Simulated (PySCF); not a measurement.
# Run report: V³⁺, atomic calculation

- system: V³⁺, configuration 1s2 2s2 2p6 3s2 3p6 3d2, multiplicity 3.
- method: unrestricted r2SCAN, x2c-TZVPPall, spin-free X2C-1e, Gaussian nucleus (PySCF)

## Input file
```python
from pyscf import gto, scf, dft, mp, cc
import basis_set_exchange as bse
mol = gto.M(atom="V 0 0 0", charge=3, spin=2, symmetry="D2h",
            basis=gto.basis.parse(bse.get_basis("x2c-TZVPPall", elements=["V"], fmt="nwchem")),
            nucmod="G")
mf = dft.UKS(mol, xc="R2SCAN").sfx2c1e()
mf.irrep_nelec = {'Ag': (4, 3), 'B1g': (1, 0), 'B1u': (2, 2), 'B2u': (2, 2), 'B3u': (2, 2)}
mf.kernel()
```

The script is an equivalent of what the driver set up; the driver started from orbitals of its own, so the log can be shorter than this script's would be, and it computed the properties (radii, ⟨L²⟩, response) afterwards. It held the occupations shell by shell, which the script's counts by irreducible representation don't always enforce.

Hardware: 1 CPU thread, shared host.

## Output (extracts)
```
damping factor = 0
level_shift factor = 0
DIIS = <class 'pyscf.scf.diis.CDIIS'>
diis_start_cycle = 1
diis_space = 10
diis_damp = 0
SCF conv_tol = 1e-09
SCF conv_tol_grad = None
number electrons alpha = 11  beta = 9
XC functionals = R2SCAN
    J. W. Furness, A. D. Kaplan, J. Ning, J. P. Perdew, and J. Sun.,  J. Phys. Chem. Lett. 11, 8208-8215 (2020)
    J. W. Furness, A. D. Kaplan, J. Ning, J. P. Perdew, and J. Sun.,  J. Phys. Chem. Lett. 11, 9248-9248 (2020)
    J. W. Furness, A. D. Kaplan, J. Ning, J. P. Perdew, and J. Sun.,  J. Phys. Chem. Lett. 11, 8208-8215 (2020)
    J. W. Furness, A. D. Kaplan, J. Ning, J. P. Perdew, and J. Sun.,  J. Phys. Chem. Lett. 11, 9248-9248 (2020)
cycle= 1 E= -947.255139014921  delta_E= -0.00415  |g|= 0.00883  |ddm|= 0.0578
cycle= 2 E= -947.255155805934  delta_E= -1.68e-05  |g|= 0.00268  |ddm|= 0.00443
cycle= 3 E= -947.255157216668  delta_E= -1.41e-06  |g|= 0.000971  |ddm|= 0.00234
cycle= 4 E= -947.255157432327  delta_E= -2.16e-07  |g|= 1.29e-05  |ddm|= 0.000598
cycle= 5 E= -947.255157432393  delta_E= -6.62e-11  |g|= 1.89e-06  |ddm|= 1.13e-05
converged SCF energy = -947.255157432393  <S^2> = 2.0008637  2S+1 = 3.0005757
```

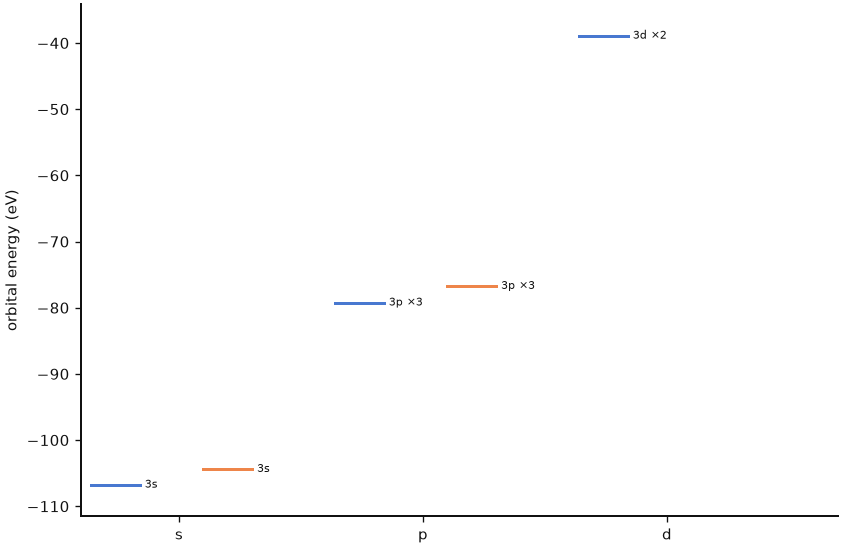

**Figure 1.** Orbital energies of the mean field, from the top down to −106.8 eV, by angular momentum, α spin at the left of each column and β at the right; ×n counts the orbitals under one label. The highest filled orbital is 3d α at −38.9 eV, the lowest empty one d α at −36.4 eV.

## Results in brief

```
      quantity                    value
       outcome                converged
  total energy      −947.255157 hartree
          ⟨S²⟩                    2.001
          ⟨L²⟩                    12.01
SCF iterations                        5
      CPU time  2.4 s (integrals apart)
```
